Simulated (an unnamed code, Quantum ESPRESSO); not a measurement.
# STM maps of 1T-ZrS2, 1 layer, part 2 of 4

Wanted: constant-height and constant-current maps of 1T-ZrS2, 1 layer.

Quantum ESPRESSO 7.5; plane-wave DFT, PBE, GBRV ultrasoft pseudopotentials; geometry and cross-check by the unnamed code with PAW datasets.

So far. Step 2 (Geometry from the unnamed code): The relaxation lowers the energy by 55 meV an atom.

### Step 3. Ground state

Both faces are alike, so no dipole correction is needed.

Level of this step: plane-wave DFT, PBE, GBRV ultrasoft pseudopotentials (Quantum ESPRESSO 7.5).

scf.in

```
&control
  prefix = 'scf'
  outdir = './out'
  pseudo_dir = './pseudo'
  calculation = 'scf'
  tprnfor = .true.
/
&system
  ibrav = 0
  nat = 3
  ntyp = 2
  ecutwfc = 40
  ecutrho = 200
  occupations = 'smearing'
  smearing = 'gaussian'
  degauss = 0.01
/
&electrons
  conv_thr = 1e-07
  mixing_beta = 0.4
  electron_maxstep = 120
  mixing_mode = 'local-TF'
/
ATOMIC_SPECIES
  S   32.0600  s_pbe_v1.4.uspp.F.UPF
  Zr  91.2240  zr_pbe_v1.uspp.F.UPF
CELL_PARAMETERS angstrom
  3.67999999998456 0.00000000000000 0.00000000000000
  -1.83999999999228 3.18697348591337 0.00000000000000
  0.00000000000000 0.00000000000000 19.15080413020000
ATOMIC_POSITIONS crystal
  S   0.666666666667 0.333333333333 0.424244807058
  Zr  0.000000000000 0.000000000000 0.500000000000
  S   0.333333333333 0.666666666667 0.575755192942
K_POINTS automatic
  12 12 1 0 0 0
```

On the command line:

```console
$ OMP_NUM_THREADS=1 mpirun -n 2 pw.x -nk 2 -in scf.in > scf.out
```

Log:

```text
Program PWSCF v.7.5 starts
[citation notice left out]

     Parallel version (MPI & OpenMP), running on       2 processor cores
     Number of MPI processes:                 2
     Threads/MPI process:                     1

     MPI processes distributed on     1 nodes
[...]
Current dimensions of program PWSCF are:
     Max number of different atomic species (ntypx) = 10
     Max number of k-points (npk) =  40000
     Max angular momentum in pseudopotentials (lmaxx) =  4
     Message from routine setup:
     using ibrav=0 with symmetry is DISCOURAGED, use correct ibrav instead

     K-points division:     npool     =       2
     Subspace diagonalization in iterative solution of the eigenvalue problem:
     a serial algorithm will be used

     G-vector sticks info
     --------------------
     sticks:   dense  smooth     PW     G-vecs:    dense   smooth      PW
     Sum         673     517    163                72439    51469    8569

     Using Slab Decomposition

     bravais-lattice index     =            0
     lattice parameter (alat)  =       6.9542  a.u.
     unit-cell volume          =    1515.6883 (a.u.)^3
     number of atoms/cell      =            3
     number of atomic types    =            2
     number of electrons       =        24.00
     number of Kohn-Sham states=           16
     kinetic-energy cutoff     =      40.0000  Ry
     charge density cutoff     =     200.0000  Ry
     scf convergence threshold =      1.0E-07
     mixing beta               =       0.4000
     number of iterations used =            8  local-TF  mixing
     Exchange-correlation= SLA  PW   PBE  PBE
                           (   1   4   3   4   0   0   0)

     celldm(1)=   6.954192  celldm(2)=   0.000000  celldm(3)=   0.000000
     celldm(4)=   0.000000  celldm(5)=   0.000000  celldm(6)=   0.000000

     crystal axes: (cart. coord. in units of alat)
               a(1) = (   1.000000   0.000000   0.000000 )
               a(2) = (  -0.500000   0.866025   0.000000 )
               a(3) = (   0.000000   0.000000   5.204023 )

     reciprocal axes: (cart. coord. in units 2 pi/alat)
               b(1) = (  1.000000  0.577350 -0.000000 )
               b(2) = (  0.000000  1.154701  0.000000 )
               b(3) = (  0.000000 -0.000000  0.192159 )

     PseudoPot. # 1 for S  read from file:
     ./pseudo/s_pbe_v1.4.uspp.F.UPF
     Pseudo is Ultrasoft + core correction, Zval =  6.0
     Generated by new atomic code, or converted to UPF format
     Using radial grid of  907 points,  6 beta functions with:
                l(1) =   0
                l(2) =   0
                l(3) =   1
                l(4) =   1
                l(5) =   2
                l(6) =   2
     Q(r) pseudized with  8 coefficients,  rinner =    1.300   1.300   1.300
                                                       1.300   1.300

     PseudoPot. # 2 for Zr read from file:
     ./pseudo/zr_pbe_v1.uspp.F.UPF
     Pseudo is Ultrasoft + core correction, Zval = 12.0
     Generated by new atomic code, or converted to UPF format
     Using radial grid of  887 points,  6 beta functions with:
                l(1) =   0
                l(2) =   0
                l(3) =   1
                l(4) =   1
                l(5) =   2
                l(6) =   2
     Q(r) pseudized with  6 coefficients,  rinner =    1.200   1.200   1.200
                                                       1.200   1.200

     atomic species   valence    mass     pseudopotential
     S                 6.00    32.06000     S ( 1.00)
     Zr               12.00    91.22400     Zr( 1.00)

     12 Sym. Ops., with inversion, found

   Cartesian axes

     site n.     atom                  positions (alat units)
         1        S      tau(   1) = (   0.5000000   0.2886751   2.2077797  )
         2        Zr     tau(   2) = (   0.0000000   0.0000000   2.6020114  )
         3        S      tau(   3) = (  -0.0000000   0.5773503   2.9962432  )

     number of k points=    19  Gaussian smearing, width (Ry)=  0.0100
                       cart. coord. in units 2pi/alat
        k(    1) = (   0.0000000   0.0000000   0.0000000), wk =   0.0138889
        k(    2) = (   0.0000000   0.0962250   0.0000000), wk =   0.0833333
        k(    3) = (   0.0000000   0.1924501   0.0000000), wk =   0.0833333
        k(    4) = (   0.0000000   0.2886751   0.0000000), wk =   0.0833333
        k(    5) = (   0.0000000   0.3849002   0.0000000), wk =   0.0833333
        k(    6) = (   0.0000000   0.4811252   0.0000000), wk =   0.0833333
        k(    7) = (   0.0000000  -0.5773503   0.0000000), wk =   0.0416667
        k(    8) = (   0.0833333   0.1443376   0.0000000), wk =   0.0833333
        k(    9) = (   0.0833333   0.2405626   0.0000000), wk =   0.1666667
        k(   10) = (   0.0833333   0.3367877   0.0000000), wk =   0.1666667
[...]
k(   19) = (   0.3333333   0.5773503   0.0000000), wk =   0.0277778

     Dense  grid:    72439 G-vectors     FFT dimensions: (  32,  32, 180)

     Smooth grid:    51469 G-vectors     FFT dimensions: (  27,  27, 150)

     Initial potential from superposition of free atoms

     starting charge      23.9978, renormalised to      24.0000

     negative rho (up, down):  6.012E-02 0.000E+00
     Starting wfcs are   21 randomized atomic wfcs

     Self-consistent Calculation

     iteration #  1     ecut=    40.00 Ry     beta= 0.40
     Davidson diagonalization with overlap
     ethr =  1.00E-02,  avg # of iterations =  2.7

     Threshold (ethr) on eigenvalues was too large:
     Diagonalizing with lowered threshold

     Davidson diagonalization with overlap
     ethr =  8.70E-04,  avg # of iterations =  1.5

     negative rho (up, down):  5.972E-02 0.000E+00

     total energy              =    -147.71070203 Ry
     estimated scf accuracy    <       0.21176639 Ry

     iteration #  2     ecut=    40.00 Ry     beta= 0.40
[...]
negative rho (up, down):  6.052E-02 0.000E+00

[...]
total energy              =    -147.67662344 Ry
     estimated scf accuracy    <       0.09242089 Ry

     iteration #  3     ecut=    40.00 Ry     beta= 0.40
[...]
negative rho (up, down):  6.203E-02 0.000E+00

[...]
total energy              =    -147.69351199 Ry
     estimated scf accuracy    <       0.01148365 Ry

     iteration #  4     ecut=    40.00 Ry     beta= 0.40
[...]
negative rho (up, down):  6.325E-02 0.000E+00

[...]
total energy              =    -147.69280366 Ry
     estimated scf accuracy    <       0.00637432 Ry

     iteration #  5     ecut=    40.00 Ry     beta= 0.40
[...]
negative rho (up, down):  6.142E-02 0.000E+00

[...]
total energy              =    -147.69357454 Ry
     estimated scf accuracy    <       0.00123729 Ry

     iteration #  6     ecut=    40.00 Ry     beta= 0.40
[...]
negative rho (up, down):  6.207E-02 0.000E+00

[...]
total energy              =    -147.69286445 Ry
     estimated scf accuracy    <       0.00680195 Ry

     iteration #  7     ecut=    40.00 Ry     beta= 0.40
[...]
negative rho (up, down):  6.231E-02 0.000E+00

[...]
total energy              =    -147.69352944 Ry
     estimated scf accuracy    <       0.00059018 Ry

     iteration #  8     ecut=    40.00 Ry     beta= 0.40
[...]
negative rho (up, down):  6.326E-02 0.000E+00

[...]
total energy              =    -147.69357374 Ry
     estimated scf accuracy    <       0.00025732 Ry

     iteration #  9     ecut=    40.00 Ry     beta= 0.40
[...]
negative rho (up, down):  6.317E-02 0.000E+00

[...]
total energy              =    -147.69366211 Ry
     estimated scf accuracy    <       0.00005622 Ry

     iteration # 10     ecut=    40.00 Ry     beta= 0.40
[...]
negative rho (up, down):  6.305E-02 0.000E+00

[...]
total energy              =    -147.69366661 Ry
     estimated scf accuracy    <       0.00000529 Ry

     iteration # 11     ecut=    40.00 Ry     beta= 0.40
[...]
negative rho (up, down):  6.262E-02 0.000E+00

[...]
total energy              =    -147.69366868 Ry
     estimated scf accuracy    <       0.00000114 Ry

     iteration # 12     ecut=    40.00 Ry     beta= 0.40
[...]
negative rho (up, down):  6.263E-02 0.000E+00

[...]
total energy              =    -147.69367004 Ry
     estimated scf accuracy    <       0.00000200 Ry

     iteration # 13     ecut=    40.00 Ry     beta= 0.40
[...]
negative rho (up, down):  6.263E-02 0.000E+00

[...]
End of self-consistent calculation

          k = 0.0000 0.0000 0.0000 (  6355 PWs)   bands (ev):

   -51.2840 -29.3384 -29.1905 -29.1905 -14.7391 -13.5978  -6.0478  -4.9802
    -4.9802  -3.1840  -2.3858  -2.3858  -0.6917  -0.6917   0.2401   2.8405

          k = 0.0000 0.0962 0.0000 (  6392 PWs)   bands (ev):

   -51.2828 -29.3347 -29.2077 -29.1942 -14.6695 -13.6086  -5.9610  -5.1237
    -4.9376  -3.0248  -2.8409  -2.5838  -0.6213  -0.4494   0.3374   2.4816

          k = 0.0000 0.1925 0.0000 (  6418 PWs)   bands (ev):

   -51.2795 -29.3247 -29.2543 -29.2042 -14.4762 -13.6365  -5.7293  -5.3686
    -4.8327  -3.7502  -2.9435  -2.7817  -0.6732   0.0259   0.5864   2.1009

          k = 0.0000 0.2887 0.0000 (  6442 PWs)   bands (ev):

   -51.2750 -29.3203 -29.3079 -29.2179 -14.2096 -13.6631  -5.6604  -5.3273
    -4.7309  -4.5883  -3.2212  -2.8100  -0.8521   0.4577   0.8536   2.1878

          k = 0.0000 0.3849 0.0000 (  6458 PWs)   bands (ev):

   -51.2705 -29.3800 -29.2963 -29.2316 -13.9835 -13.6274  -5.9481  -5.3136
    -4.7012  -4.6965  -3.3318  -3.1313  -1.0288   0.7528   1.0696   2.7775

          k = 0.0000 0.4811 0.0000 (  6466 PWs)   bands (ev):

   -51.2672 -29.4247 -29.2862 -29.2416 -13.9159 -13.4842  -6.3783  -5.2163
    -4.7304  -4.5146  -3.4424  -3.3258  -1.1510   0.9285   1.2225   3.1201

[...]
the Fermi energy is    -1.8107 ev

!    total energy              =    -147.69367038 Ry
     estimated scf accuracy    <       0.00000002 Ry
     smearing contrib. (-TS)   =      -0.00000000 Ry
     internal energy E=F+TS    =    -147.69367038 Ry

     The total energy is F=E-TS. E is the sum of the following terms:
     one-electron contribution =    -674.47567385 Ry
     hartree contribution      =     337.26804614 Ry
     xc contribution           =     -34.65549499 Ry
     ewald contribution        =     224.16945232 Ry

     convergence has been achieved in  13 iterations

     negative rho (up, down):  6.263E-02 0.000E+00

     Forces acting on atoms (cartesian axes, Ry/au):

     atom    1 type  1   force =     0.00000000   -0.00000000    0.00022780
     atom    2 type  2   force =     0.00000000   -0.00000000    0.00000000
     atom    3 type  1   force =     0.00000000    0.00000000   -0.00022780

     Total force =     0.000322     Total SCF correction =     0.000225
     SCF correction compared to forces is large: reduce conv_thr to get better values

[...]
=------------------------------------------------------------------------------=
   JOB DONE.
=------------------------------------------------------------------------------=
```

Read from the output:

| Item | Value |
| --- | --- |
| free energy | -2009.4748 eV |
| Fermi energy | -1.811 eV |

### Step 4. Potential by pp.x

The electrostatic potential (plot_num = 11) is written and averaged over planes.

pot.in

```
&inputpp
  prefix = 'scf'
  outdir = './out'
  filplot = 'pot.dat'
  plot_num = 11
/
```

On the command line:

```console
$ OMP_NUM_THREADS=1 mpirun -n 2 pp.x -in pot.in > pot.out
```

Log:

```text
[banner, memory and clock lines left out]
Program POST-PROC v.7.5 starts

          URL

     ./out/scf.save/

     IMPORTANT: XC functional enforced from input :
     Exchange-correlation= PBE
                           (   1   4   3   4   0   0   0)
     Any further DFT definition will be discarded
     Please, verify this is what you really want

     negative rho (up, down):  6.263E-02 0.000E+00

     Calling punch_plot, plot_num =  11
     Writing data to file  pot.dat
     Message from routine chdens:
     namelist plot not found or invalid, exiting
```

Numbers from this step:

| Item | Value |
| --- | --- |
| slope of the potential above | 2.43e-5 eV/Å |
| upper vacuum line continued to the top atoms, over the Fermi level | 5.887 eV |
| slope of the potential below | -1.36e-5 eV/Å |
| lower vacuum line continued to the bottom atoms, over the Fermi level | 5.887 eV |
| vacuum level at the upper face over a Fermi level inside the gap | 5.887 eV |
| vacuum level at the lower face over a Fermi level inside the gap | 5.887 eV |

Electrostatic potential energy of an electron; zero at the Fermi level, which the smearing puts inside the gap. Potential energy, planar mean against z:

| z (Å) | potential energy, planar mean (eV) |
| --- | --- |
| 0 | 5.89 |
| 1 | 5.89 |
| 2 | 5.89 |
| 3 | 5.89 |
| 4 | 5.89 |
| 5 | 5.88 |
| 6 | 5.84 |
| 7 | 4.76 |
| 8 | -8.32 |
| 9 | -9.16 |
| 10 | -12.8 |
| 11 | -9.29 |
| 12 | 4.06 |
| 13 | 5.81 |
| 14 | 5.88 |
| 15 | 5.89 |
| 16 | 5.89 |
| 17 | 5.89 |
| 18 | 5.89 |
| 19 | 5.89 |

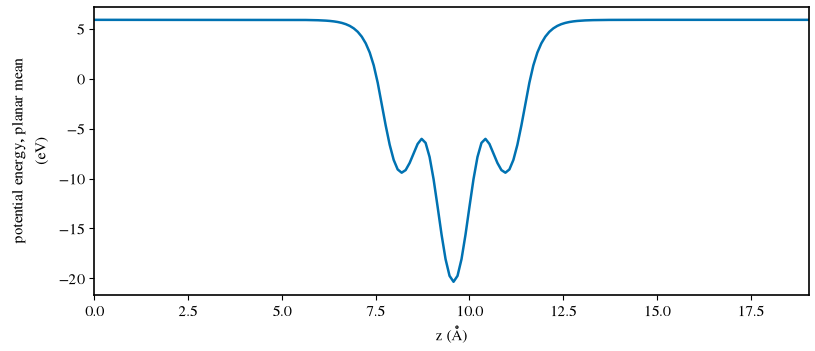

Potential energy, planar mean against z.

The vacuum is flat to 0.1 meV/Å, so its level is well defined. Inside the slab the curve depends on the local part of the pseudopotentials; only the vacuum level has a meaning of its own.

### Step 5. Denser mesh at fixed density

An energy window needs more k-points and empty bands than the ground state, and tightly converged tails in the vacuum.

nscf.in, as its differences from the input of step 3:

```diff
@@ -1,7 +1,6 @@
 &control
-  prefix = 'scf'
+  prefix = 'nscf'
   outdir = './out'
   pseudo_dir = './pseudo'
-  calculation = 'scf'
-  tprnfor = .true.
+  calculation = 'nscf'
 /
@@ -16,5 +15,6 @@
   degauss = 0.01
+  nbnd = 19
 /
 &electrons
-  conv_thr = 1e-07
+  conv_thr = 1e-09
   mixing_beta = 0.4
@@ -22,2 +22,3 @@
   mixing_mode = 'local-TF'
+  diago_full_acc = .true.
 /
@@ -35,2 +36,2 @@
 K_POINTS automatic
-  12 12 1 0 0 0
+  18 18 1 0 0 0
```

On the command line:

```console
$ cp -r out/scf.save out/nscf.save
$ cp out/scf.xml out/nscf.xml
$ OMP_NUM_THREADS=1 mpirun -n 2 pw.x -nk 1 -in nscf.in > nscf.out
```

Log:

```text
[banner, memory and clock lines left out]
Program PWSCF v.7.5 starts
[citation notice left out]

[...]
Message from routine setup:
[...]
bravais-lattice index     =            0
     lattice parameter (alat)  =       6.9542  a.u.
     unit-cell volume          =    1515.6883 (a.u.)^3
     number of atoms/cell      =            3
     number of atomic types    =            2
     number of electrons       =        24.00
     number of Kohn-Sham states=           19
     kinetic-energy cutoff     =      40.0000  Ry
     charge density cutoff     =     200.0000  Ry
     Exchange-correlation= SLA  PW   PBE  PBE
                           (   1   4   3   4   0   0   0)

[...]
PseudoPot. # 1 for S  read from file:
     ./pseudo/s_pbe_v1.4.uspp.F.UPF
     Pseudo is Ultrasoft + core correction, Zval =  6.0
     Generated by new atomic code, or converted to UPF format
     Using radial grid of  907 points,  6 beta functions with:
                l(1) =   0
                l(2) =   0
                l(3) =   1
                l(4) =   1
                l(5) =   2
                l(6) =   2
     Q(r) pseudized with  8 coefficients,  rinner =    1.300   1.300   1.300
                                                       1.300   1.300

     PseudoPot. # 2 for Zr read from file:
     ./pseudo/zr_pbe_v1.uspp.F.UPF
     Pseudo is Ultrasoft + core correction, Zval = 12.0
     Generated by new atomic code, or converted to UPF format
     Using radial grid of  887 points,  6 beta functions with:
                l(1) =   0
                l(2) =   0
                l(3) =   1
                l(4) =   1
                l(5) =   2
                l(6) =   2
     Q(r) pseudized with  6 coefficients,  rinner =    1.200   1.200   1.200
                                                       1.200   1.200

     atomic species   valence    mass     pseudopotential
     S                 6.00    32.06000     S ( 1.00)
     Zr               12.00    91.22400     Zr( 1.00)

     12 Sym. Ops., with inversion, found

[...]
number of k points=    37  Gaussian smearing, width (Ry)=  0.0100
[...]
Dense  grid:    72439 G-vectors     FFT dimensions: (  32,  32, 180)

     Smooth grid:    51469 G-vectors     FFT dimensions: (  27,  27, 150)

     The potential is recalculated from file :
     ./out/nscf.save/charge-density

     negative rho (up, down):  6.263E-02 0.000E+00
     Starting wfcs are   21 randomized atomic wfcs

     Band Structure Calculation
     Davidson diagonalization with overlap

     ethr =  4.17E-12,  avg # of iterations = 59.8

     End of band structure calculation

          k = 0.0000 0.0000 0.0000 (  6355 PWs)   bands (ev):

   -51.2849 -29.3392 -29.1914 -29.1914 -14.7392 -13.5978  -6.0481  -4.9806
    -4.9806  -3.1840  -2.3859  -2.3859  -0.6925  -0.6925   0.2397   2.8402
     2.8402   3.1379   3.6747

          k = 0.0000 0.0642 0.0000 (  6393 PWs)   bands (ev):

   -51.2843 -29.3375 -29.1992 -29.1931 -14.7080 -13.6027  -6.0091  -5.0503
    -4.9613  -3.1047  -2.6073  -2.4822  -0.6471  -0.5761   0.2828   2.6459
     2.8169   3.2291   3.7469

[...]
the Fermi energy is    -1.8278 ev
     (compare with:    -1.8107 eV, computed in scf)

[...]
```

Read from the output:

```
Fermi energy : -1.828 eV
```

[end of part 2 of 4]

[Logs are printed without paths, hosts, clocks, repeated set-up lines and the standing remarks that a program may print on its own settings, such as how far it seeks lower states.]

[Hosts, paths, dates, database ids (printed as entryN), source tags and the programs' standing remarks are cut or masked in the printed files.]

[Maps of the electrostatic potential energy from the unnamed code leave out the sawtooth potential of an applied field or a dipole correction, so their vacuum need not be flat; planar profiles and work functions include it.]
